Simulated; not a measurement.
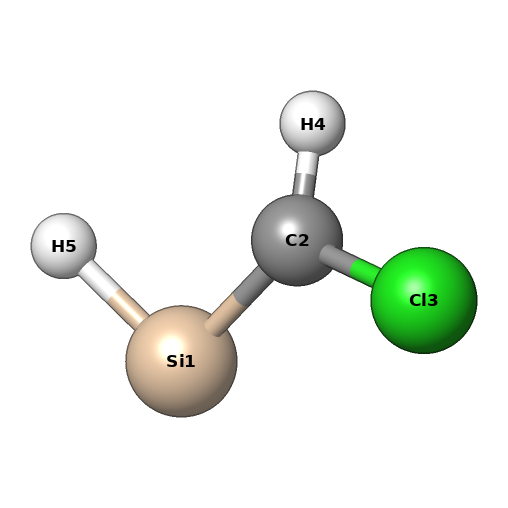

Atoms carry their numbers in the input. State: neutral, doublet. The geometry was computed by an optimisation with PBE0-D4/def2-TZVP. No frequency run is at hand to confirm it as a minimum.

Which atoms are bonded, and how long are the bonds?

| bond | length (Å) |
| --- | --- |
| Si1–C2 | 1.814 |
| Si1–H5 | 1.519 |
| C2–Cl3 | 1.703 |
| C2–H4 | 1.089 |

Time and hardware: the PBE0-D4/def2-TZVP run behind this (5 atoms in its input) took 22 s of wall time on 2 threads of AMD EPYC 7B13. The host was shared, and the program was a development build.
